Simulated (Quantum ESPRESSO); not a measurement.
# The band structure of BaIBr

A single layer of BaIBr with a hexagonal cell, 3.3 Å from its lowest to its highest nuclei, a = 5.066 Å in the plane. The plot shows bands calculated in Quantum ESPRESSO with the PBE functional and spin–orbit coupling (a plane-wave cutoff of 1034 eV). Dots are the computed points. Zero is the top of the valence band.

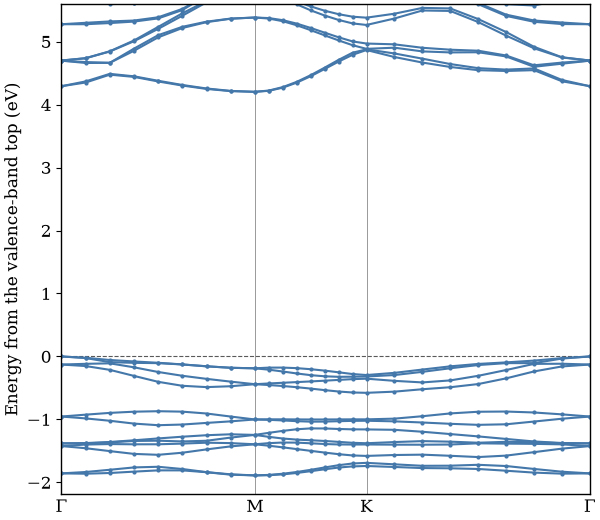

Along this path the valence-band top lies at Γ and the conduction-band bottom at M. The gap between them is 4.20 eV and indirect; the smallest vertical gap is 4.29 eV, at Γ. Gaps from PBE tend to fall short of measured ones, often by a third or more.

```
point  highest filled (eV)  lowest empty (eV)  difference (eV)
    Γ                 0.00               4.29             4.29
    M                −0.19               4.20             4.39
    K                −0.30               4.87             5.16
```

Measured cost of this study's runs, whether or not they are used above (Quantum ESPRESSO's pw.x, PBE, spin-orbit, BaIBr, 3 atoms, cutoff 76 Ry), all on 4 MPI ranks of Arm Neoverse V1, shared host:

| run | k-mesh | wall time |
| --- | --- | --- |
| SCF | 9×9×1 | 3.9 min |
| bands at fixed density | – | 2.9 min |

Each time is that of one step. Some steps read the files of earlier runs, which need not all be listed here.

[This study's Quantum ESPRESSO runs used version 7.5.]
